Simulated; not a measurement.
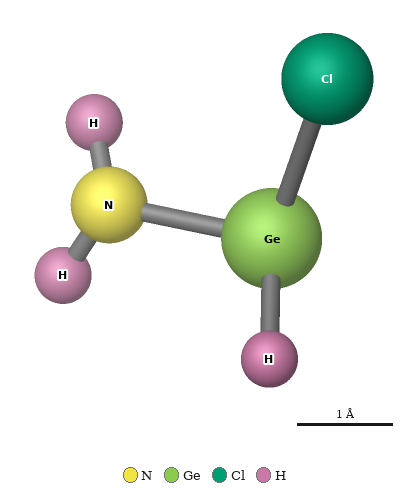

Figure 1. The structure as given in the input (ball-and-stick view, seen at a tilt). Sticks mark near contacts. Bond lengths as drawn: Cl–Ge 2.18 Å, Ge–H 1.55 Å, Ge–N 1.83 Å and H–N 1.00 Å.

Frequency calculation of GeNH$_{3}$Cl

System: GeNH$_{3}$Cl, multiplicity 2.
Method: HF/6-31G*, UHF.

The geometry was optimised with HF/6-31G*. Figures and captions count atoms from 1; the log counts them from 0 in places.

## Input
```yaml
crystal:
  periodic: [false, false, false]
  atoms:
    - {symbol: N, position_ang: [-0.467613, 0.298838, -0.791848]}
    - {symbol: Ge, position_ang: [0.083818, -0.161950, 0.887048]}
    - {symbol: Cl, position_ang: [1.299508, -1.958709, 0.639149]}
    - {symbol: H, position_ang: [-0.910800, 1.191144, -0.886480]}
    - {symbol: H, position_ang: [-0.968550, -0.394522, -1.310076]}
    - {symbol: H, position_ang: [1.005736, 0.961200, 1.416007]}
basis:
  gaussian:
    orbitals: "6-31G*"
magnetization:
  spin_polarized: true
  initial_magnetization: 1
hamiltonian:
  xc: hf
phonons:
  temperatures: {t_min: 298.15, t_max: 298.15, t_step: 1}
```

Hardware: 1 thread of Arm Neoverse V1, 24 GiB of memory available, shared host.

Command:
```bash
dft run molecule.yaml --threads 1 --pin off --max-ram 3480MiB --events-out events.jsonl --progress --plain --runs-dir runs
```

## The program's output
```
Functional definition: HF
  name "HF"
  exchange = exact_x
  correlation = 0
802 factors; integrals over basis functions are off by at most 3.5e-4 eV
mean field evaluation 1: about -70496.2037 eV, gradient 2.1e1 eV
mean field evaluation 2: about -70496.2333 eV, gradient 2.1e1 eV
mean field evaluation 4: about -70498.5089 eV, gradient 2.3e0 eV
mean field evaluation 8: about -70498.5783 eV, gradient 1.5e-1 eV
mean field -70498.57900757 eV, -2590.7749928749 hartree, gradient 6.2e-5 eV, S^2 0.759379; 0 other end points of the search recorded, 0 dependent functions left out
the calculation of the forces begins
reference -70498.57900757 eV, -2590.7749928749 hartree; 30, 29 occupied and 45, 46 virtual orbitals, 802 factors
these checks for a lower state are left out or cut short: stability, starts, cluster_reference, orbital_swaps, neighbouring_geometries, increment
802 factors; integrals over basis functions are off by at most 3.5e-4 eV
mean field evaluation 16: about -70498.5789 eV, gradient 1.9e-4 eV
mean field -70498.57891390 eV, -2590.7749894327 hartree, gradient 2.6e-6 eV, S^2 0.759374; 0 other end points of the search recorded, 0 dependent functions left out
[... from here on the field's lines of each further geometry are left out, up to the last ...]
the calculation of the forces begins
reference -70498.57899239 eV, -2590.7749923170 hartree; 30, 29 occupied and 45, 46 virtual orbitals, 802 factors
these checks for a lower state are left out or cut short: stability, starts, cluster_reference, orbital_swaps, neighbouring_geometries, increment
802 factors; integrals over basis functions are off by at most 3.5e-4 eV
mean field evaluation 224: about -70498.5790 eV, gradient 2.3e-2 eV
mean field -70498.57899964 eV, -2590.7749925835 hartree, gradient 1.3e-6 eV, S^2 0.759379; 0 other end points of the search recorded, 0 dependent functions left out
the calculation of the forces begins
reference -70498.57899964 eV, -2590.7749925835 hartree; 30, 29 occupied and 45, 46 virtual orbitals, 802 factors
Total energy: -70498.57900757 eV, -2590.7749928749 hartree
Atom 0 at    -0.467613     0.298838    -0.791848 Å, force     0.001153     0.000194     0.000712 eV/Å
Atom 1 at     0.083818    -0.161950     0.887048 Å, force    -0.001063     0.000528     0.001379 eV/Å
Atom 2 at     1.299508    -1.958709     0.639149 Å, force     0.000515     0.000021    -0.000377 eV/Å
Atom 3 at    -0.910800     1.191144    -0.886480 Å, force    -0.000163     0.000084    -0.000351 eV/Å
Atom 4 at    -0.968550    -0.394522    -1.310076 Å, force    -0.000031     0.000071     0.000084 eV/Å
Atom 5 at     1.005736     0.961200     1.416007 Å, force    -0.000411    -0.000899    -0.001446 eV/Å
Dipole moment:    -0.572481     0.483574    -0.012425 e Å
Vibrations: 125.62 240.27 410.41 546.65 656.16 703.59 734.40 959.06 1748.23 2159.67 3761.91 3866.05 cm⁻¹, zero-point energy 0.986419 eV
```

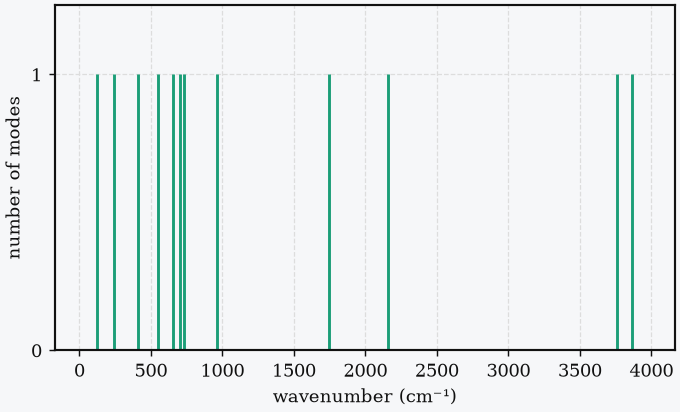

Figure 2. Harmonic vibrational wavenumbers from the force constants; neighbouring modes closer than 17 cm⁻¹ are counted in one stick. 12 modes from 126 to 3866 cm⁻¹, none imaginary.

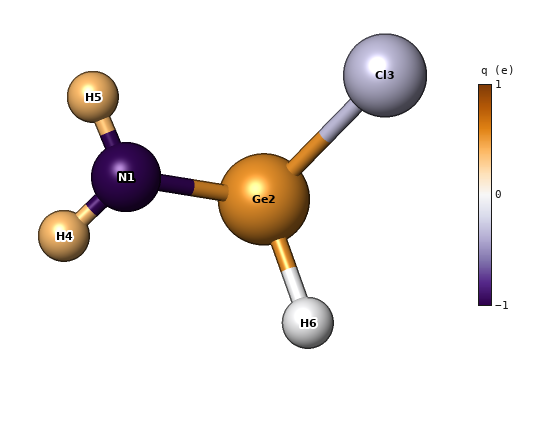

Figure 3. Mulliken charges, as the colour of each atom (ball-and-stick view, seen at a tilt; atoms are numbered from 1 in the order of the input; Mulliken charges depend strongly on the basis). By element: N −0.96, Ge +0.54, Cl −0.32 and H −0.02 to +0.38 e.

## Results in brief

| quantity | value |
| --- | --- |
| outcome | converged |
| total energy | −2590.774993 hartree |
| basis functions | 75 |
| largest force | 0.002 eV/Å |
| ⟨S²⟩ | 0.759 |
| zero-point energy | 0.036250 hartree |
| dipole moment | 3.60 D |
| wavenumbers, lowest and highest | 126 and 3866 cm⁻¹ |
| wall time | 66 s |
| peak memory | 0.18 GiB |
